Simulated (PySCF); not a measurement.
# C4Br2O4Ru: what the fields show

The calculation's input:

```
{"job": {"kind": "uv", "xc": "CAM-B3LYP", "basis": "def2-SVPD", "ip": false, "nstates": 10}, "charge": 0, "multiplicity": 1}
Ru     0.109729    -0.007423     0.102211
Br     0.059696     0.034829     2.648041
C      0.225279    -0.038957    -1.798224
O      0.301984    -0.060131    -2.931235
Br     2.654967    -0.051406     0.050573
C     -1.790608     0.023198     0.224513
O     -2.923599     0.040495     0.303783
C      0.318931     1.939498     0.256234
O      0.482677     3.048596     0.392960
C      0.262551    -1.952316     0.309181
O      0.396453    -3.061885     0.472853
```

Command:

```sh
OMP_NUM_THREADS=1 python probes_run.py task.json out
```

Geometry: PBE0-D3(BJ)/def2-SVP; core potentials replace the inner electrons of Ru.

These are results of CAM-B3LYP/def2-SVPD, SCF density, gas phase, scalar-relativistic core potentials on the heavy atoms in PySCF, not measurements.

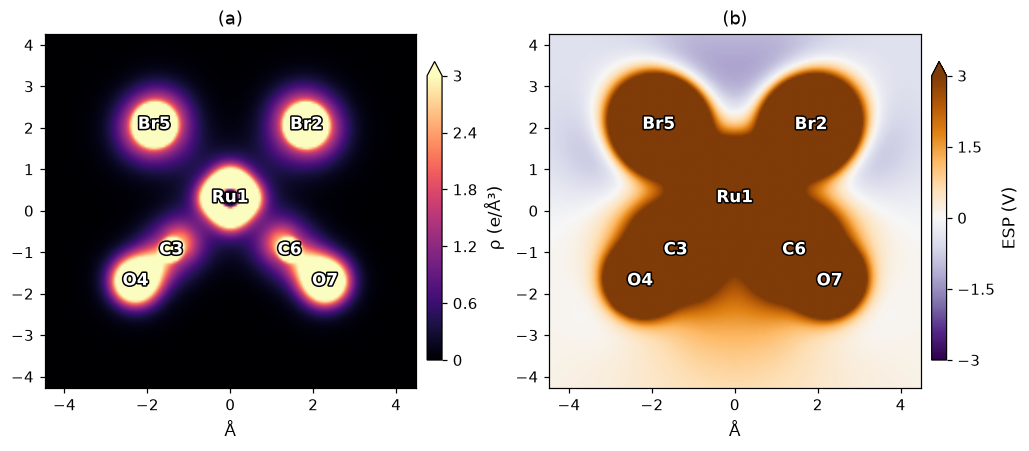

Figure 1. (a) electron density; (b) electrostatic potential on the plane of atoms C3, Ru1 and C6.

**What does the map show?**

The plane passes through Ru, Br, C and O nuclei. C–O (1.14 Å): ρ is about 4 e/Å³ halfway. C–Ru (1.90 Å): ρ is about 1.1 e/Å³ halfway. Ru–Br (2.55 Å): ρ at the midpoint is about 0.45 e/Å³. In this plane, outside the dense part of the molecule, the potential is most negative (−1.3 V) near Br2 and Br5.

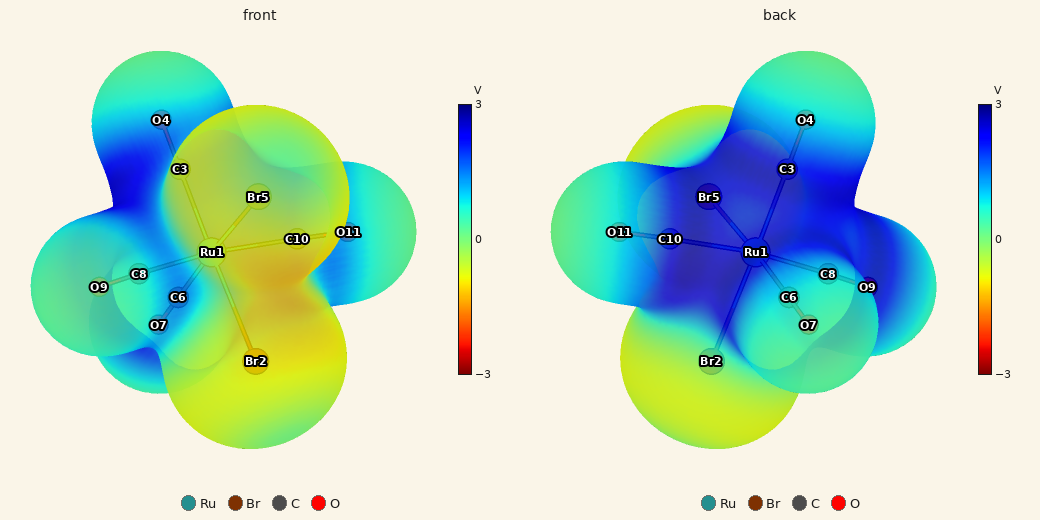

Figure 2. The electrostatic potential painted on the density surface at 0.004 e/bohr³, seen from the front and from behind; red is negative and blue positive.

**Where is the surface potential most negative and most positive?**

The most negative region (about −1.1 V) lies over Br2 and Br5, the most positive (about +2.6 V) over C3, C6, C8 and C10.

**What dipole moment does the calculation give?**

Its dipole moment is 4.99 D.

Timing: the TDDFT CAM-B3LYP/def2-SVPD run behind this (11 atoms in its input) took 3.2 min of wall time on one thread of Arm Neoverse V1, with a peak memory of 1.8 GiB. The host was shared with other jobs.
